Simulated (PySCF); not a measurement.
Geometry relaxation of C$_{2}$H$_{7}$AlN$_{2}$

System: C$_{2}$H$_{7}$AlN$_{2}$.
Method: PBE0-D3(BJ)/def2-SVP geometry optimisation, gas phase (PySCF 2.14.0).

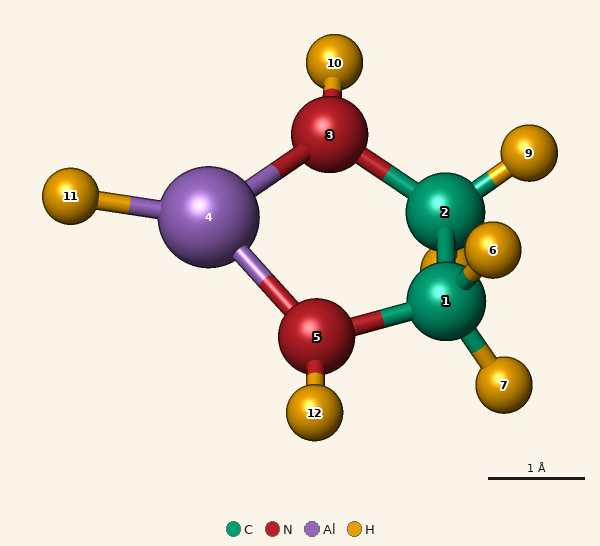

*The starting structure (ball-and-stick view, seen at a tilt; atoms are numbered from 1 in the order of the input). Sticks mark near contacts.*

Bond lengths as drawn: Al–H 1.47 Å, Al–N 1.80 to 1.82 Å, C–C 1.57 Å, C–H 1.07 to 1.09 Å, C–N 1.45 to 1.46 Å and H–N 0.99 to 1.02 Å.

**Summary**

```tsv
quantity	value
outcome	converged
total energy	−431.852178 hartree
dipole moment	0.34 D
point group	C2
hardware	1 CPU thread, shared host
wall time	56 s
peak memory	0.46 GiB
```

**The input**
```
{"job": {"xc": "PBE0", "basis": "def2-SVP", "d3": "d3bj", "grid": 1, "shake": 0.01, "kind": "geom"}, "charge": 0, "multiplicity": 1}
C     -0.379060    -1.009290     0.343610
C     -0.994770     0.172060    -0.490470
N      0.067150     1.053430    -0.964330
Al     1.499890     0.855180     0.146220
N      0.801970    -0.541480     1.033830
H     -0.169410    -1.811650    -0.339190
H     -1.150040    -1.336810     1.047360
H     -1.684500     0.737680     0.132780
H     -1.550450    -0.236270    -1.314380
H     -0.239590     1.674960    -1.672560
H      2.760370     1.601220     0.295470
H      1.078130    -1.187300     1.772640
```

The first line tells a small driver script what to run in PySCF; the rest is the geometry in Å.

Launch command:
```bash
OMP_NUM_THREADS=1 python <driver script> task.json out
```

**Output**
```
step   0  E = -431.84411298  max force = 0.045641
step   1  E = -431.85021727  max force = 0.007589
step   2  E = -431.85113054  max force = 0.005927
step   3  E = -431.85162262  max force = 0.003026
step   4  E = -431.85184059  max force = 0.002099
step   5  E = -431.85207458  max force = 0.001685
step   6  E = -431.85213274  max force = 0.001627
step   7  E = -431.85217106  max force = 0.000697
step   8  E = -431.85217839  max force = 0.000251
optimisation converged
```

**Trajectory as extended XYZ (Å, eV, eV/Å), 9 frames, from step=0 to step=8**
```
12
Properties=species:S:1:pos:R:3:forces:R:3 step=0 energy=-11751.07686
C    -0.3791   -1.0093    0.3436   -0.7294   1.7953  -0.0898
C    -0.9948    0.1721   -0.4905    1.2803  -0.1955   0.6650
N     0.0672    1.0534   -0.9643    1.0243  -0.9722   1.1940
Al    1.4999    0.8552    0.1462   -2.3470  -0.9720  -0.5406
N     0.8020   -0.5415    1.0338    0.3088  -0.1155   0.2971
H    -0.1694   -1.8116   -0.3392    0.2411  -1.0225  -0.6728
H    -1.1500   -1.3368    1.0474   -0.2388  -0.2776   0.1601
H    -1.6845    0.7377    0.1328   -0.5849   0.1769   0.4719
H    -1.5505   -0.2363   -1.3144   -0.6276  -0.4658  -0.7335
H    -0.2396    1.6750   -1.6726   -0.0808   0.7168  -0.6370
H     2.7604    1.6012    0.2955    1.5536   0.9001   0.1706
H     1.0781   -1.1873    1.7726    0.2002   0.4321  -0.2851
12
Properties=species:S:1:pos:R:3:forces:R:3 step=1 energy=-11751.24296
C    -0.2401   -1.0654    0.2688    0.0631  -0.2666  -0.1363
C    -1.1042    0.0922   -0.2776   -0.0448   0.1126  -0.2958
N    -0.2296    1.1648   -0.7254    0.1876   0.3902  -0.3479
Al    1.3641    1.0496    0.0714    0.1103  -0.0151   0.0304
N     1.0118   -0.5415    0.7926    0.0155   0.0015   0.0031
H    -0.0596   -1.8161   -0.5447   -0.0740   0.2858   0.1856
H    -0.8229   -1.5939    1.0433   -0.0223  -0.0647   0.0431
H    -1.8102    0.4569    0.5003    0.0826  -0.1371   0.0430
H    -1.7351   -0.2962   -1.1072    0.1134   0.0781   0.1922
H    -0.6417    1.8551   -1.3451   -0.0682  -0.1751   0.2292
H     2.6931    1.9400    0.1883   -0.3475  -0.1021  -0.0994
H     1.6424   -1.2451    1.1462   -0.0159  -0.1075   0.1528
12
Properties=species:S:1:pos:R:3:forces:R:3 step=2 energy=-11751.26782
C    -0.2293   -1.0657    0.2634   -0.0430  -0.1736  -0.0008
C    -1.0823    0.1032   -0.2866   -0.1957   0.0295  -0.0674
N    -0.2285    1.1871   -0.7479    0.3048  -0.1040  -0.0027
Al    1.3496    1.0201    0.0549    0.2455   0.0693   0.1421
N     1.0161   -0.5589    0.8180   -0.0080   0.2032  -0.1791
H    -0.0490   -1.8002   -0.5519    0.0092   0.0630   0.0012
H    -0.8278   -1.5977    1.0265   -0.0345  -0.0151  -0.0428
H    -1.7752    0.4440    0.5109    0.0130   0.0153   0.0236
H    -1.7216   -0.2798   -1.1034   -0.0053  -0.0465   0.0586
H    -0.6617    1.8846   -1.3364   -0.0949  -0.0541   0.0951
H     2.6443    1.9264    0.1614   -0.0883   0.0122  -0.0715
H     1.6336   -1.2624    1.2020   -0.1027   0.0008   0.0437
12
Properties=species:S:1:pos:R:3:forces:R:3 step=3 energy=-11751.28121
C    -0.2343   -1.0729    0.2551   -0.0468   0.1196   0.0579
C    -1.0777    0.1011   -0.2902   -0.0129  -0.0191   0.1177
N    -0.2065    1.1753   -0.7454    0.0041  -0.1486  -0.0799
Al    1.3745    1.0229    0.0497   -0.0453  -0.1091   0.1556
N     1.0056   -0.5511    0.8109    0.0943  -0.0665  -0.0397
H    -0.0523   -1.7971   -0.5619    0.0732  -0.0618  -0.0937
H    -0.8397   -1.6069    1.0125    0.0445  -0.0055  -0.0306
H    -1.7588    0.4376    0.5184   -0.0123   0.0929   0.0015
H    -1.7248   -0.2764   -1.0986   -0.0552  -0.0221  -0.0648
H    -0.6611    1.8740   -1.3105   -0.0606   0.1196  -0.0227
H     2.6406    1.9491    0.1454    0.0657   0.0627  -0.0438
H     1.6027   -1.2551    1.2255   -0.0488   0.0379   0.0425
12
Properties=species:S:1:pos:R:3:forces:R:3 step=4 energy=-11751.28714
C    -0.2328   -1.0735    0.2500   -0.0684   0.0826   0.0457
C    -1.0798    0.1025   -0.2883    0.0448  -0.0499   0.0819
N    -0.2023    1.1678   -0.7510   -0.0151  -0.0757  -0.1079
Al    1.3762    1.0175    0.0553   -0.0660  -0.0444   0.0871
N     1.0051   -0.5551    0.8144    0.0587  -0.0213  -0.0386
H    -0.0421   -1.7922   -0.5727    0.0273  -0.0097  -0.0595
H    -0.8359   -1.6156    1.0020    0.0191  -0.0225  -0.0174
H    -1.7543    0.4522    0.5215    0.0060   0.0234   0.0049
H    -1.7338   -0.2736   -1.0940   -0.0292  -0.0145  -0.0233
H    -0.6619    1.8729   -1.3072    0.0019   0.0812   0.0135
H     2.6373    1.9549    0.1370    0.0519   0.0354  -0.0280
H     1.5924   -1.2573    1.2438   -0.0310   0.0154   0.0416
12
Properties=species:S:1:pos:R:3:forces:R:3 step=5 energy=-11751.29350
C    -0.2314   -1.0754    0.2390   -0.0112   0.0130   0.0018
C    -1.0776    0.1034   -0.2841    0.0182  -0.0147  -0.0301
N    -0.1917    1.1534   -0.7705   -0.0564  -0.0511  -0.0531
Al    1.3759    1.0079    0.0653   -0.0371   0.0866  -0.0348
N     1.0003   -0.5611    0.8226    0.0053  -0.0032  -0.0099
H    -0.0263   -1.7742   -0.6011   -0.0110   0.0330   0.0117
H    -0.8318   -1.6388    0.9757   -0.0130  -0.0251  -0.0067
H    -1.7331    0.4711    0.5347    0.0171  -0.0281  -0.0007
H    -1.7496   -0.2722   -1.0780    0.0015   0.0140   0.0321
H    -0.6580    1.8776   -1.3001    0.0609   0.0053   0.0502
H     2.6281    1.9663    0.1172    0.0211  -0.0245   0.0098
H     1.5635   -1.2573    1.2900    0.0047  -0.0052   0.0298
12
Properties=species:S:1:pos:R:3:forces:R:3 step=6 energy=-11751.29509
C    -0.2307   -1.0756    0.2340    0.0094  -0.0190   0.0012
C    -1.0773    0.1025   -0.2841    0.0178   0.0077  -0.0296
N    -0.1890    1.1465   -0.7789   -0.0434  -0.0428  -0.0223
Al    1.3748    1.0064    0.0662   -0.0141   0.0837  -0.0409
N     0.9971   -0.5607    0.8268   -0.0100   0.0007  -0.0027
H    -0.0188   -1.7646   -0.6125   -0.0103   0.0217   0.0155
H    -0.8313   -1.6495    0.9624   -0.0112  -0.0145  -0.0048
H    -1.7237    0.4729    0.5404    0.0079  -0.0163   0.0035
H    -1.7580   -0.2708   -1.0715    0.0062   0.0057   0.0244
H    -0.6544    1.8811   -1.2940    0.0379   0.0074   0.0280
H     2.6286    1.9651    0.1103    0.0078  -0.0337   0.0170
H     1.5510   -1.2525    1.3118    0.0020  -0.0003   0.0108
12
Properties=species:S:1:pos:R:3:forces:R:3 step=7 energy=-11751.29613
C    -0.2299   -1.0765    0.2295    0.0179  -0.0115   0.0002
C    -1.0771    0.1010   -0.2850   -0.0047   0.0173  -0.0119
N    -0.1887    1.1409   -0.7874    0.0020  -0.0228   0.0001
Al    1.3724    1.0082    0.0647    0.0020   0.0358  -0.0216
N     0.9927   -0.5574    0.8295   -0.0096  -0.0021   0.0064
H    -0.0117   -1.7573   -0.6214   -0.0021   0.0037   0.0045
H    -0.8309   -1.6596    0.9505   -0.0056   0.0021  -0.0020
H    -1.7151    0.4724    0.5453   -0.0002  -0.0013   0.0041
H    -1.7657   -0.2709   -1.0653    0.0022  -0.0030   0.0030
H    -0.6512    1.8861   -1.2889   -0.0040   0.0028   0.0059
H     2.6334    1.9575    0.1100   -0.0030  -0.0228   0.0136
H     1.5400   -1.2438    1.3295    0.0051   0.0017  -0.0023
12
Properties=species:S:1:pos:R:3:forces:R:3 step=8 energy=-11751.29633
C    -0.2295   -1.0763    0.2286    0.0076  -0.0070   0.0034
C    -1.0774    0.1007   -0.2861   -0.0037   0.0074   0.0030
N    -0.1894    1.1399   -0.7896    0.0129  -0.0039  -0.0048
Al    1.3714    1.0097    0.0635    0.0007   0.0070  -0.0051
N     0.9916   -0.5556    0.8297   -0.0072   0.0004   0.0051
H    -0.0102   -1.7562   -0.6224    0.0016  -0.0019  -0.0012
H    -0.8314   -1.6601    0.9483   -0.0010   0.0024  -0.0006
H    -1.7142    0.4716    0.5455   -0.0010   0.0036   0.0010
H    -1.7670   -0.2718   -1.0650    0.0006  -0.0035  -0.0030
H    -0.6517    1.8871   -1.2881   -0.0115   0.0020   0.0012
H     2.6364    1.9519    0.1148   -0.0008  -0.0075   0.0064
H     1.5394   -1.2405    1.3315    0.0018   0.0010  -0.0053
```

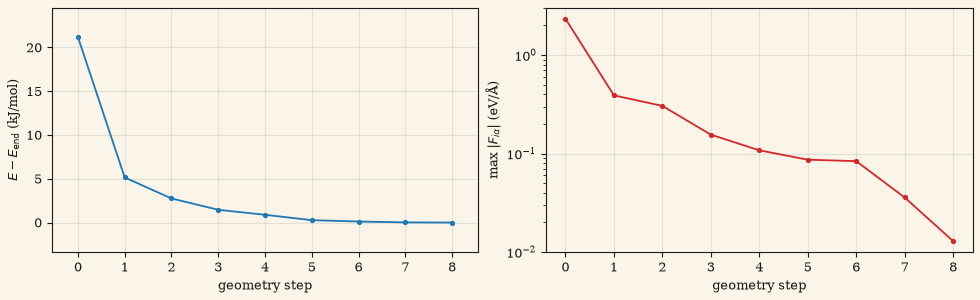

*Progress of the relaxation, step by step (steps are counted from 0).*

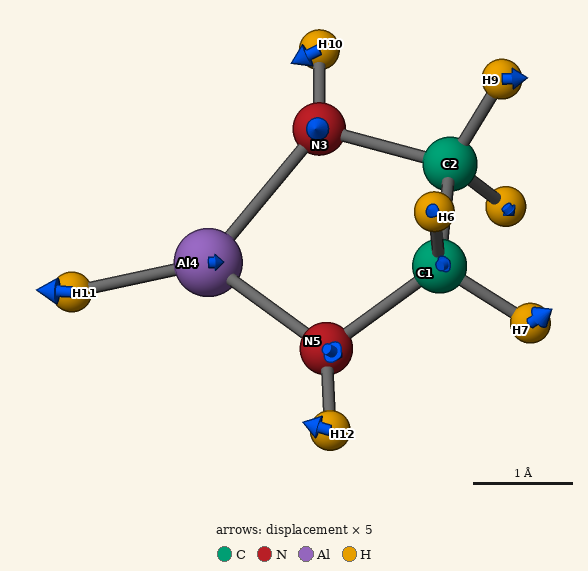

*The starting structure with the displacements as blue arrows, magnified 5 times (ball-and-stick view, seen at a tilt). The two geometries are laid on each other by the best rigid fit.*

The largest move after the best rigid fit is that of H11, 0.077 Å. By element the largest moves are H 0.077 Å, N 0.058 Å, C 0.035 Å, Al 0.034 Å. Among the contacts that change: Al4–H11 1.472 → 1.578 Å, N3–Al4 1.824 → 1.784 Å, C1–H6 1.074 → 1.111 Å, C1–C2 1.572 → 1.539 Å. Among the angles that change: Al4–N5–H12 138.2° → 133.8°, C1–N5–H12 111.2° → 114.6°, H6–C1–H7 108.8° → 106.4°. The energy falls by 21.2 kJ/mol in 8 geometry steps. The largest force component goes from 2.3 to 0.013 eV/Å. (Atoms are counted from 1 in the order of the input.)

Hardware: one thread of Arm Neoverse N1. The machine was shared with other jobs.
